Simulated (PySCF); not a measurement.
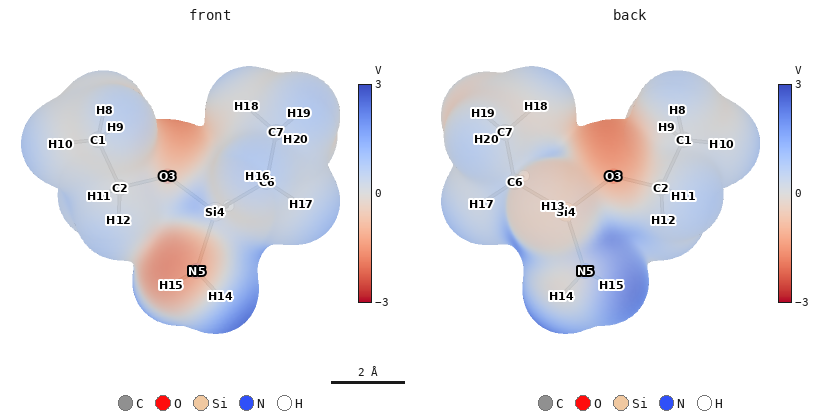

Figure. C4H13NOSi. The molecular electrostatic potential painted on the density surface at 0.004 e/bohr³, seen from the front and from behind; the colour scale runs from red (negative) to blue (positive).

Geometry: GFN2-xTB, MD frame at 250 fs, 300 K.

Computed with PBE0/pcSseg-1, SCF density, gas phase, non-relativistic (PySCF).

```yaml
atoms:
  - { symbol: C, position_ang: [2.3663, -1.1271, 1.0757] }
  - { symbol: C, position_ang: [1.9866, 0.1940, 0.3353] }
  - { symbol: O, position_ang: [0.8417, -0.0993, -0.3948] }
  - { symbol: Si, position_ang: [-0.3914, 0.9035, -0.7921] }
  - { symbol: N, position_ang: [-0.0237, 2.5329, -0.1458] }
  - { symbol: C, position_ang: [-2.0797, 0.1170, -0.2272] }
  - { symbol: C, position_ang: [-2.1823, -1.2451, -0.8427] }
  - { symbol: H, position_ang: [2.4080, -1.9570, 0.3339] }
  - { symbol: H, position_ang: [1.6039, -1.4584, 1.8480] }
  - { symbol: H, position_ang: [3.3007, -1.0304, 1.5748] }
  - { symbol: H, position_ang: [2.8537, 0.4001, -0.4002] }
  - { symbol: H, position_ang: [1.8428, 1.1076, 0.9732] }
  - { symbol: H, position_ang: [-0.3055, 0.7218, -2.2440] }
  - { symbol: H, position_ang: [-0.7205, 3.2513, -0.0898] }
  - { symbol: H, position_ang: [0.8534, 2.8984, -0.5143] }
  - { symbol: H, position_ang: [-2.1658, -0.0316, 0.8545] }
  - { symbol: H, position_ang: [-2.9855, 0.7485, -0.4272] }
  - { symbol: H, position_ang: [-1.3297, -1.9954, -0.7872] }
  - { symbol: H, position_ang: [-3.0267, -1.7408, -0.2752] }
  - { symbol: H, position_ang: [-2.3801, -1.0726, -1.9263] }
```

Describe the electrostatic potential map.

Answer. The most negative region (about −1.7 V, or −39 kcal/mol for a unit charge) lies over O3 and N5, the most positive (about +2.1 V, or +48 kcal/mol for a unit charge) over H14 and H15.

The PBE0/pcSseg-1 NMR shielding run behind this (20 atoms in its input) needed 2.5 min of wall time on one thread (processor not recorded).
